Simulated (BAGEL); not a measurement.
# RI-MP2/cc-pVDZ (density fitting with qzvpp-jkfit) run of SiH4S2O (SMILES O[SiH2]SS)

What is the energy change on altering one bond length of SiH4S2O at RI-MP2/cc-pVDZ (density fitting with qzvpp-jkfit)? 

Program for the calculation: BAGEL 1.2.2.

1 further run of the same task is left out (set aside as unsound or not needed).

**1. The structure to begin with**

The species is SiH4S2O (8 atoms), meant as a singlet with charge 0. As SMILES, `O[SiH2]SS`. The coordinates come from a PBE0-D4/def2-TZVP relaxation. This is one conformer, not always the lowest.

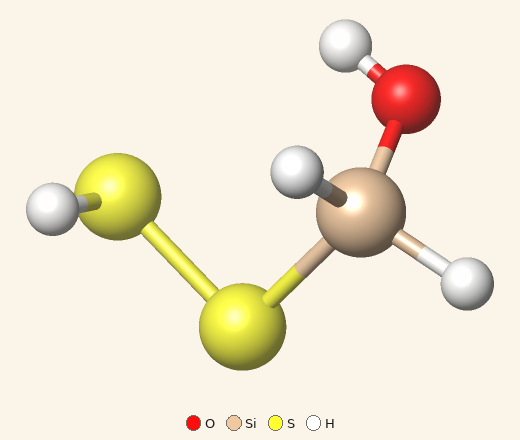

Viewed from a chosen angle; oxygen red, silicon light orange, sulfur yellow, hydrogen white.

**2. A single-point energy at RI-MP2/cc-pVDZ (density fitting with qzvpp-jkfit)**

calc.json reads:

```json
{ "bagel": [

{
  "title": "molecule",
  "basis": "cc-pvdz.json",
  "df_basis": "qzvpp-jkfit",
  "angstrom": true,
  "geometry": [
    { "atom": "O", "xyz": [    0.267700,    1.142800,   -1.342000 ] },
    { "atom": "Si", "xyz": [    0.928500,    0.284000,   -0.115400 ] },
    { "atom": "S", "xyz": [    0.155000,   -1.713700,    0.018200 ] },
    { "atom": "S", "xyz": [   -1.811500,   -1.128300,    0.276200 ] },
    { "atom": "H", "xyz": [   -0.681500,    1.279900,   -1.299000 ] },
    { "atom": "H", "xyz": [    0.669200,    0.936800,    1.192300 ] },
    { "atom": "H", "xyz": [    2.374700,    0.159000,   -0.404700 ] },
    { "atom": "H", "xyz": [   -1.810000,   -1.017500,    1.618400 ] }
  ]
},
{
  "title": "hf"
},
{
  "title": "mp2",
  "ncore": 16
}

]}
```

The basis set cc-pVDZ is read from a file made from the Basis Set Exchange's data (not shown).

Launch:

```
$ BAGEL_NUM_THREADS=1 BAGEL calc.json > calc.out
```

Log:

```text
* using 1 threads per process

  ===============================================================
  ===============================================================

  *** Geometry ***

  { "atom" : "O", "xyz" : [      0.505880,      2.159579,     -2.536012 ] },
  { "atom" : "Si", "xyz" : [      1.754611,      0.536682,     -0.218074 ] },
  { "atom" : "S", "xyz" : [      0.292908,     -3.238424,      0.034393 ] },
  { "atom" : "S", "xyz" : [     -3.423239,     -2.132178,      0.521942 ] },
  { "atom" : "H", "xyz" : [     -1.287848,      2.418660,     -2.454754 ] },
  { "atom" : "H", "xyz" : [      1.264605,      1.770295,      2.253120 ] },
  { "atom" : "H", "xyz" : [      4.487533,      0.300466,     -0.764772 ] },
  { "atom" : "H", "xyz" : [     -3.420404,     -1.922796,      3.058333 ] },

  Number of auxiliary basis functions:      533

  Since a DF basis is specified, we compute 2- and 3-index integrals:
    o Being stored without compression. Storage requirement is 0.033 GB

  Number of basis functions:       88
  Number of electrons      :       58

    * METHOD: MOLECULE                             0.25

  *** RHF ***

  === Nuclear Repulsion ===
   286.0654600861

      * DIIS with orbital gradients will be used.

  === RHF iteration (cc-pvdz.json) ===
      0      -1161.04420477          0.01460986           0.09
      1      -1161.17384582          0.01021087           0.08
      2      -1161.25038325          0.00127315           0.08
      3      -1161.25231207          0.00034127           0.09
      4      -1161.25241744          0.00008748           0.09
      5      -1161.25242930          0.00002550           0.09
      6      -1161.25243085          0.00000963           0.09
      7      -1161.25243114          0.00000445           0.09
      8      -1161.25243120          0.00000173           0.09
      9      -1161.25243120          0.00000053           0.09
     10      -1161.25243121          0.00000015           0.09
     11      -1161.25243121          0.00000006           0.09
     12      -1161.25243121          0.00000002           0.09
     13      -1161.25243121          0.00000001           0.09
    * SCF iteration converged.

    * Permanent dipole moment:
           (    0.320533,    -0.396497,    -0.615987) a.u.

    * METHOD: HF                                   1.42

  *** RHF ***

  === Nuclear Repulsion ===
   286.0654600861

      * DIIS with orbital gradients will be used.

  === RHF iteration (cc-pvdz.json) ===
      0      -1161.25243121          0.00000000           0.09
    * SCF iteration converged.

    * Permanent dipole moment:
           (    0.320533,    -0.396498,    -0.615987) a.u.

  === DF-MP2 calculation ===

    * freezing 16 orbitals
    * 3-index integral transformation done
    * assembly done

      MP2 correlation energy:   -0.5491805826      0.04

      MP2 total energy:       -1161.8016117882

    * METHOD: MP2                                  0.23

  ===============================================================
```

Wall time 2.1 s (1 thread of Arm Neoverse V2, shared host); peak memory 0.14 GiB.

**3. The distorted shape at the same level**

input.json reads:

```json
{ "bagel" : [

{
  "title" : "molecule",
  "basis" : "cc-pvdz.json",
  "df_basis" : "qzvpp-jkfit",
  "angstrom" : true,
  "geometry" : [
    { "atom" : "O", "xyz" : [    0.069457,    1.400444,   -1.709986 ] },
    { "atom" : "Si", "xyz" : [    0.928500,    0.284000,   -0.115400 ] },
    { "atom" : "S", "xyz" : [    0.155000,   -1.713700,    0.018200 ] },
    { "atom" : "S", "xyz" : [   -1.811500,   -1.128300,    0.276200 ] },
    { "atom" : "H", "xyz" : [   -0.879743,    1.537544,   -1.666986 ] },
    { "atom" : "H", "xyz" : [    0.669200,    0.936800,    1.192300 ] },
    { "atom" : "H", "xyz" : [    2.374700,    0.159000,   -0.404700 ] },
    { "atom" : "H", "xyz" : [   -1.810000,   -1.017500,    1.618400 ] }
  ]
},
{
  "title" : "hf"
},
{
  "title" : "mp2",
  "ncore" : 16
}

]}
```

The basis set cc-pVDZ is read from a file made from the Basis Set Exchange's data (not shown).

Launch:

```
$ BAGEL_NUM_THREADS=1 BAGEL input.json > input.out
```

Log:

```text
* using 1 threads per process

  ===============================================================
  ===============================================================

  *** Geometry ***

  { "atom" : "O", "xyz" : [      0.131255,      2.646456,     -3.231405 ] },
  { "atom" : "Si", "xyz" : [      1.754611,      0.536682,     -0.218074 ] },
  { "atom" : "S", "xyz" : [      0.292908,     -3.238424,      0.034393 ] },
  { "atom" : "S", "xyz" : [     -3.423239,     -2.132178,      0.521942 ] },
  { "atom" : "H", "xyz" : [     -1.662473,      2.905537,     -3.150147 ] },
  { "atom" : "H", "xyz" : [      1.264605,      1.770295,      2.253120 ] },
  { "atom" : "H", "xyz" : [      4.487533,      0.300466,     -0.764772 ] },
  { "atom" : "H", "xyz" : [     -3.420404,     -1.922796,      3.058333 ] },

  Number of auxiliary basis functions:      533

  Since a DF basis is specified, we compute 2- and 3-index integrals:
    o Being stored without compression. Storage requirement is 0.033 GB

  Number of basis functions:       88
  Number of electrons      :       58

    * METHOD: MOLECULE                             0.25

  *** RHF ***

  === Nuclear Repulsion ===
   272.3204716964

      * DIIS with orbital gradients will be used.

  === RHF iteration (cc-pvdz.json) ===
      0      -1160.93186183          0.01587679           0.10
      1      -1161.03693078          0.01383688           0.09
      2      -1161.18122505          0.00155628           0.09
      3      -1161.18447740          0.00053182           0.08
      4      -1161.18482116          0.00014550           0.09
      5      -1161.18487213          0.00005859           0.09
      6      -1161.18488098          0.00001761           0.09
      7      -1161.18488176          0.00000565           0.09
      8      -1161.18488183          0.00000302           0.09
      9      -1161.18488185          0.00000093           0.09
     10      -1161.18488185          0.00000028           0.09
     11      -1161.18488185          0.00000012           0.09
     12      -1161.18488185          0.00000004           0.08
     13      -1161.18488185          0.00000002           0.09
     14      -1161.18488185          0.00000001           0.10
    * SCF iteration converged.

    * Permanent dipole moment:
           (    0.085840,     0.107245,    -1.217341) a.u.

    * METHOD: HF                                   1.54

  *** RHF ***

  === Nuclear Repulsion ===
   272.3204716964

      * DIIS with orbital gradients will be used.

  === RHF iteration (cc-pvdz.json) ===
      0      -1161.18488185          0.00000000           0.09
    * SCF iteration converged.

    * Permanent dipole moment:
           (    0.085840,     0.107245,    -1.217340) a.u.

  === DF-MP2 calculation ===

    * freezing 16 orbitals
    * 3-index integral transformation done
    * assembly done

      MP2 correlation energy:   -0.5594664009      0.04

      MP2 total energy:       -1161.7443482524

    * METHOD: MP2                                  0.23

  ===============================================================
```

Run time: 2.2 s. Hardware: 1 thread of Arm Neoverse V2, shared host; peak memory 0.14 GiB.

**4. Summary of results**

Level: RI-MP2/cc-pVDZ (density fitting with qzvpp-jkfit), 16 core orbitals frozen.

```
                                                          quantity           value
                                         first shape: total energy  -1161.80161 Eh
         first shape: correlation energy (16 core orbitals frozen)      -549.2 mEh
                                     distorted shape: total energy  -1161.74435 Eh
     distorted shape: correlation energy (16 core orbitals frozen)      -559.5 mEh
energy change with the O1–Si2 bond stretched from 1.637 to 2.128 Å        1.558 eV
```

With the O1–Si2 bond stretched from 1.637 to 2.128 Å the energy rises by 1.56 eV (150 kJ/mol). The first shape isn't relaxed at this level, so the change isn't measured from a minimum.
